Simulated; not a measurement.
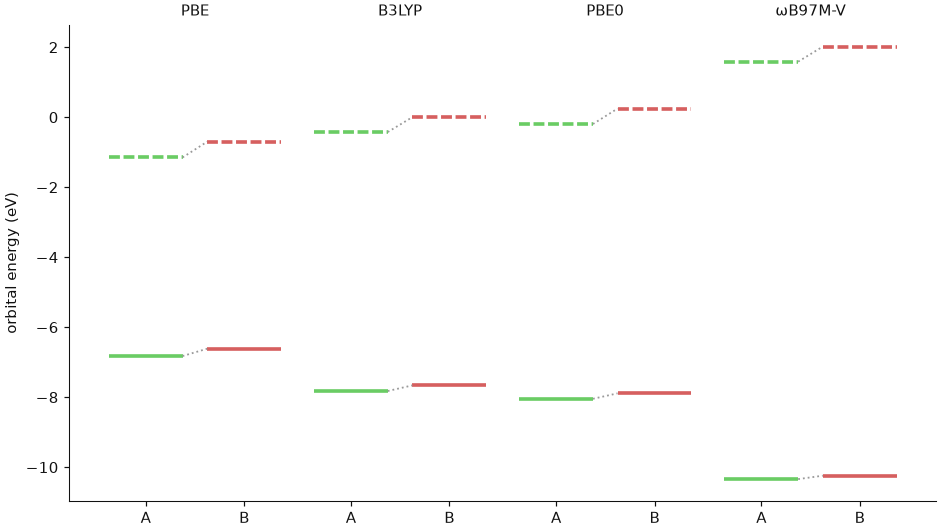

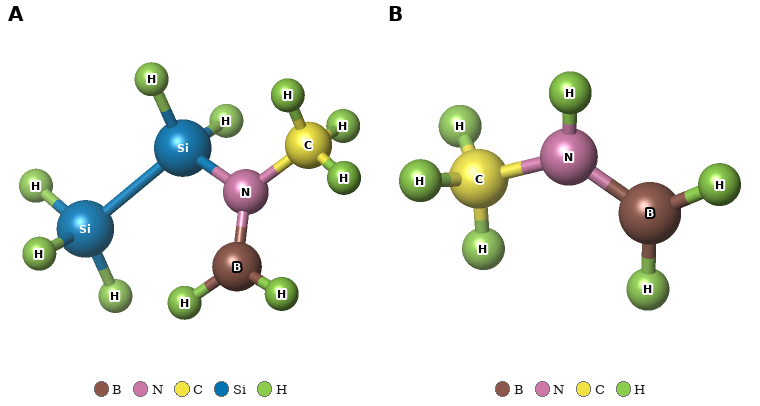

One change: A, CH₁₀BNSi₂ (SMILES BN(C)[SiH2][SiH3]), becomes B, CH₆BN (SMILES BNC). Si₂H₅ on N is replaced by H. HOMO (solid) and LUMO (dashed) computed in def2-TZVPP at PBE0-D4/def2-TZVP geometries, both minima by their frequencies, gas phase. Empty levels above zero depend strongly on the basis.

**What does the change do to HOMO and LUMO?**

PBE: the HOMO rises by 0.21 eV, the LUMO rises by 0.45 eV, and the separation goes from 5.67 to 5.92 eV. B3LYP: the HOMO rises by 0.16 eV, the LUMO rises by 0.43 eV, and the separation goes from 7.40 to 7.66 eV. PBE0: the HOMO rises by 0.16 eV, the LUMO rises by 0.44 eV, and the separation goes from 7.85 to 8.14 eV. ωB97M-V: the HOMO rises by 0.10 eV, the LUMO rises by 0.43 eV, and the separation goes from 11.93 to 12.26 eV.

**Do the functionals agree on the effect?**

They agree on the direction for both levels; the HOMO shift lies between 0.10 and 0.21 eV and the LUMO shift between 0.43 and 0.45 eV, while the separations themselves differ by up to 6.3 eV between functionals.

Note: one conformer of each flexible molecule.
